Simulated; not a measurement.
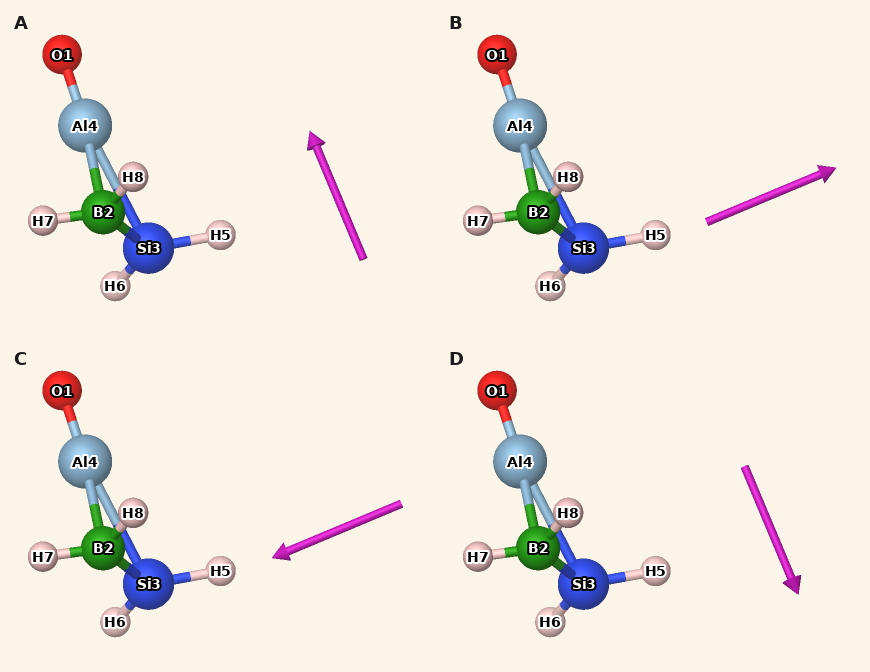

The same molecule four times, each with an arrow. The geometry was computed by an optimisation with PBE0-D4/def2-TZVP. No frequency run is at hand to confirm it as a minimum. Properties computed with RKS PBE0-D4/def2-TZVP.

**Which arrow points along the dipole moment, from the negative to the positive end?**

D. The dipole moment is 6.44 D; it points from the side of O1 to the side of H5, H6 (the outermost atoms at the two ends).

The PBE0-D4/def2-TZVP run behind this (8 atoms in its input) took 24 s (wall time) on 2 threads of Arm Neoverse V1. The host was shared with other jobs. The program was a development build.
